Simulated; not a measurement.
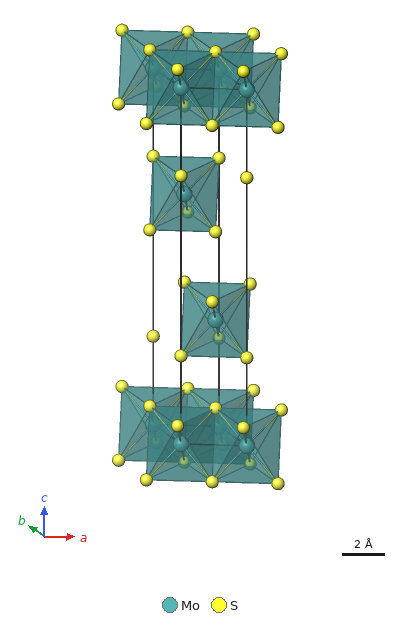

The structure as given in the input (polyhedral view of the cell 3 times as large as that of the calculation, set on its symmetry axes, seen at an oblique angle; polyhedra are completed across the faces of the cell).

**Single-point calculation of MoS₂**

MoS₂ (R-3m, 3 atoms in the cell), set up with DFT, HSE06, plane waves, PAW.

The structure was built on a prototype by a generator. The geometry comes from this level: r2scan-rvv10.

The input
```yaml
crystal:
  lattice:
    - [1.5965300489, 0.9217570535, 6.0772313985]
    - [-1.5965300489, 0.9217570535, 6.0772313985]
    - [0.0, -1.843514107, 6.0772313985]
  atoms:
    - { symbol: Mo, position: [0.0, 0.0, 0.0] }
    - { symbol: S, position: [0.2474267338, 0.2474267338, 0.2474267338] }
    - { symbol: S, position: [0.7525732662, 0.7525732662, 0.7525732662] }
kpoints:
  mp_grid: { grid: [4, 4, 4] }
hamiltonian:
  xc: hse06
scf:
  occupations: { method: fermi_dirac, width: 0.02 }
  n_extra_bands: 4
  exx: { q_mesh: [3, 3, 3] }
output:
  forces: true
  stress: true
  eigenvalues: true
```

Run on 4 CPU threads, shared host.

Launched with:
```bash
dft run input.yaml --threads 4 --pin off --max-ram 3686MiB --backend cpu --events-out ev --progress --plain --runs-dir out
```

The program's output
```
Error: invalid value for `scf.exx.q_mesh`: must divide elementwise kpoints.mp_grid.grid
```

What the run reported

```tsv
quantity	value
outcome	refused by the program
space group (tolerance 0.01 Å)	R-3m (166)
```

Diagnosis

Some settings of this run were drawn to be unusual or wrong. The program refused the input: “invalid value for `scf.exx.q_mesh`: must divide elementwise kpoints.mp_grid.grid”

Timing: the run behind this (3 atoms in its input) lasted 1.4 s of wall time on 4 threads (processor not recorded). The program was a development build.
